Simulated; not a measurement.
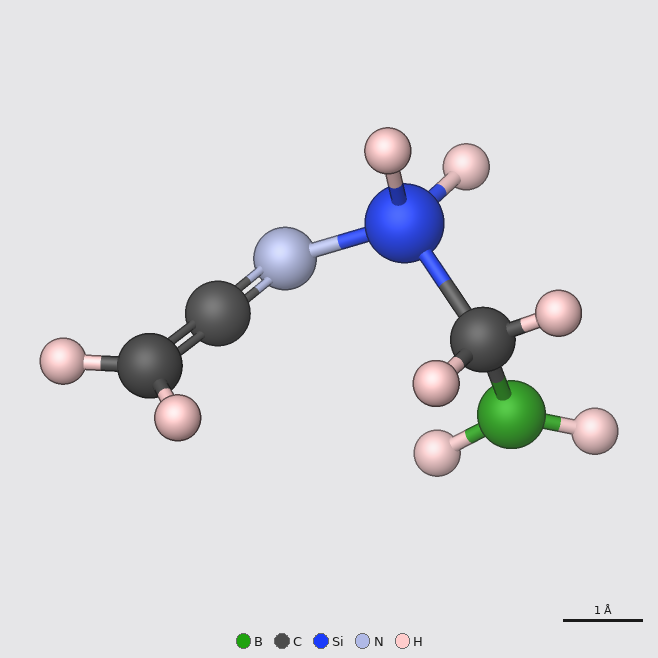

Starting geometry of the run.

Input file:

```yaml
crystal:
  periodic: [false, false, false]
  atoms:
    - {symbol: B, position_ang: [-0.101300, -2.262500, 0.087200]}
    - {symbol: C, position_ang: [0.859000, -1.095900, 0.553300]}
    - {symbol: Si, position_ang: [1.129200, 0.130500, -0.843100]}
    - {symbol: N, position_ang: [-0.299500, 0.939500, -1.285300]}
    - {symbol: C, position_ang: [-1.021600, 1.588900, -0.436400]}
    - {symbol: C, position_ang: [-1.690200, 2.294300, 0.466800]}
    - {symbol: H, position_ang: [-1.222300, -1.926200, -0.243700]}
    - {symbol: H, position_ang: [0.224200, -3.333100, 0.054900]}
    - {symbol: H, position_ang: [0.441200, -0.544700, 1.472400]}
    - {symbol: H, position_ang: [1.829100, -1.559100, 0.865500]}
    - {symbol: H, position_ang: [1.700900, -0.574300, -1.976800]}
    - {symbol: H, position_ang: [2.144700, 1.151600, -0.360300]}
    - {symbol: H, position_ang: [-2.354500, 3.138600, 0.142900]}
    - {symbol: H, position_ang: [-1.651900, 2.023100, 1.531500]}
basis:
  gaussian: {orbitals: def2-SVP}
hamiltonian: {xc: pbe, dispersion: d4}
relax: {f_tol: 0.03, max_steps: 200}
```

It was started with:

```sh
dft run in.yaml --threads 4 --pin off --events-out ev --progress --plain --max-ram 10444MiB
```

Output (its end):

```
1460 factors; their error is unknown
mean field -13266.18209455 eV, -487.5231998336 hartree, gradient 2.7e-5 eV, S^2 0.000000; 1 other end points of the search recorded, 0 dependent functions left out
the calculation of the forces begins
reference -13266.18213888 eV, -487.5232014625 hartree; 26, 26 occupied and 102, 102 virtual orbitals, 1460 factors
Total energy: -13266.48757814 eV, -487.5344261484 hartree
Atom 0 at    -0.088726    -2.216768     0.119521 Å, force     0.010602     0.007793    -0.001310 eV/Å
Atom 1 at     1.234370    -1.525577     0.555496 Å, force    -0.006037    -0.012687     0.005329 eV/Å
Atom 2 at     1.203062     0.105996    -0.405168 Å, force    -0.000469     0.001361    -0.001311 eV/Å
Atom 3 at    -0.493763     0.603236    -0.467659 Å, force    -0.003347     0.015578     0.008928 eV/Å
Atom 4 at    -1.183046     1.582536    -0.210584 Å, force     0.003129    -0.019545    -0.012743 eV/Å
Atom 5 at    -1.983756     2.608227     0.047211 Å, force    -0.007409     0.000856    -0.000450 eV/Å
Atom 6 at    -1.064832    -2.225467     0.845487 Å, force     0.003397    -0.000760    -0.000697 eV/Å
Atom 7 at    -0.170259    -2.742572    -0.977824 Å, force     0.001674     0.003794     0.009384 eV/Å
Atom 8 at     1.327094    -1.298815     1.636942 Å, force    -0.002520    -0.002443    -0.018583 eV/Å
Atom 9 at     2.152172    -2.029653     0.181067 Å, force    -0.010538     0.006259     0.004207 eV/Å
Atom 10 at     1.612728    -0.112812    -1.830904 Å, force     0.002960    -0.000708     0.002003 eV/Å
Atom 11 at     2.087197     1.152117     0.228378 Å, force     0.001235    -0.000226    -0.000738 eV/Å
Atom 12 at    -2.205876     3.348981    -0.734261 Å, force     0.004951    -0.000550     0.001068 eV/Å
Atom 13 at    -2.439365     2.721270     1.041199 Å, force     0.002371     0.001277     0.004913 eV/Å
Dipole moment:     0.293948     0.151126     0.122384 e Å
```

Time and hardware: the calculation behind this (14 atoms in its input) needed 57 s (wall time) on 4 threads of Arm Neoverse V1. The host was shared, and the program was a development build.
